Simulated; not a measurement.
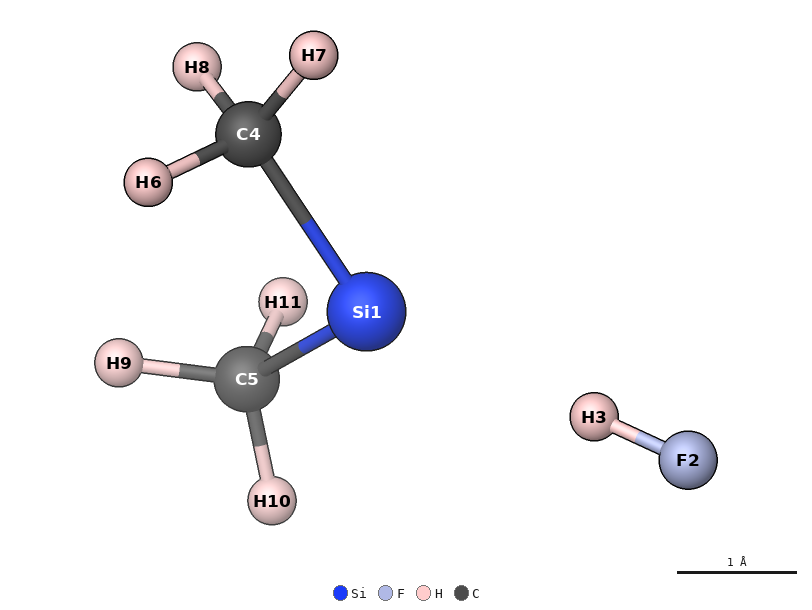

Orthographic view. Atoms fade into the background with distance from the viewer. The computed structure is the end point of a PBE0-D4/def2-TZVP optimisation.

List the bonded neighbours of every atom.

Si1: C4, C5
F2: H3
H3: F2
C4: Si1, H6, H7, H8
C5: Si1, H9, H10, H11
H6: C4
H7: C4
H8: C4
H9: C5
H10: C5
H11: C5

Timing: a run of the PBE0-D4/def2-TZVP calculation behind this (11 atoms in its input) took 2.1 min of wall time on 4 threads of Arm Neoverse V1. The host was shared, so the time is rough. The program was a development build.
